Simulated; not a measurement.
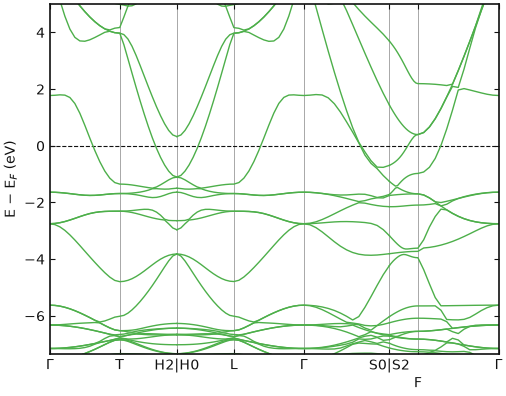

Band structure. Energies are counted from the Fermi level.

What lattice type does the k path imply?

A rhombohedral lattice: the path Γ–T–H2|H0–L–Γ–S0|S2–F–Γ runs through the special points of its Brillouin zone.

This input was run:

```
crystal:
  lattice:
    - [2.3024466057, 1.3293181676, 3.7620064162]
    - [-2.3024466057, 1.3293181676, 3.7620064162]
    - [0.0, -2.6586363352, 3.7620064162]
  atoms:
    - { symbol: Hg, position: [0.2499263524, 0.2499263524, 0.2499263524] }
    - { symbol: Hg, position: [0.7500736476, 0.7500736476, 0.7500736476] }
    - { symbol: Pt, position: [0.0, 0.0, 0.0] }
basis:
  ecutwfc: 420
kpoints:
  mp_grid: { grid: [12, 12, 12] }
  band_path:
    path:
      - [[0.0, 0.0, 0.0], [0.5, 0.5, 0.5], [0.7500942, 0.2499058, 0.5]]
      - [[0.5, -0.2499058, 0.2499058], [0.5, 0.0, 0.0], [0.0, 0.0, 0.0], [0.3749529, -0.3749529, 0.0]]
      - [[0.6250471, 0.0, 0.3749529], [0.5, 0.0, 0.5], [0.0, 0.0, 0.0]]
    npoints: 14
hamiltonian:
  xc: pbe
scf:
  occupations: { method: gaussian, width: 0.1 }
  n_extra_bands: 7
output:
  forces: true
  stress: true
  eigenvalues: true
  populations: true
  dos: { projected: true, de: 0.02, nscf_kmesh: { grid: [15, 15, 15] } }
  bader: true
  write_density: true
  write_potential: true
  elf: true
  volumetric_format: npy
```

Run as:
```bash
dft run input.yaml --threads 1 --pin off --max-ram 2560MiB --backend cpu --events-out ev --progress --plain --runs-dir out
```

Does this material conduct, going by its bands?

A metal: 2 bands cross the Fermi level along this path.

Which levels at T lie nearest to the Fermi level?

At T the nearest levels lie 1.35 eV below and 3.98 eV above the Fermi level.

The structure is an invented one, so it need not be a known or stable phase. Spin-orbit coupling is left out, which matters for Hg and Pt.

Cost: the PBE single point behind this (3 atoms in its input) took 81 s (wall time) on one thread of Arm Neoverse V1, with a peak memory of 0.75 GiB. The host was shared, and the program was a development build.
